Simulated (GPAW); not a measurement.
# Mean inner potential of HfTe₂ from a slab

HfTe₂ (space group P3̄m1, No. 164), a = 3.962 Å and c = 7.247 Å. An unrelaxed 14.5 Å thick slab with its faces normal to [001] was run with PBE in GPAW. The curves are averages over planes parallel to the faces: above, the electron density less that of free spherical atoms; below, what this does to the electrostatic potential. Grey lines mark the atomic planes; the vacuum lies on both sides.

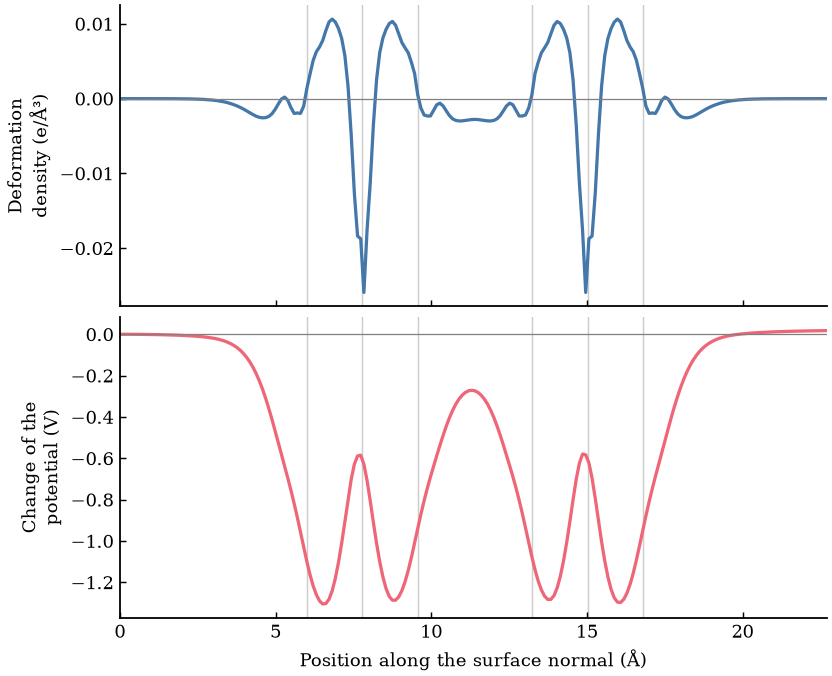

Averaged over the slab the potential changes by −0.80 V. Superposed free atoms alone have a mean inner potential of 16.92 V, so the slab comes to 16.12 V. The inner potential measures how far the electron clouds reach out, and bonding draws them in.

Unless a measurement is named, the values are calculated.

Wall times of the underlying runs (GPAW, PBE, HfTe2, cutoff 450 eV), on shared hosts:

| run | atoms | k-mesh | hardware | wall time |
| --- | --- | --- | --- | --- |
| SCF and density | 3 | 7×7×3 | 4 MPI ranks of Intel Xeon Platinum 8488C (Sapphire Rapids) | 6.8 s |
| slab of the crystal | – | 4×3×1 | 4 MPI ranks of Arm Neoverse V2 | 37 s |
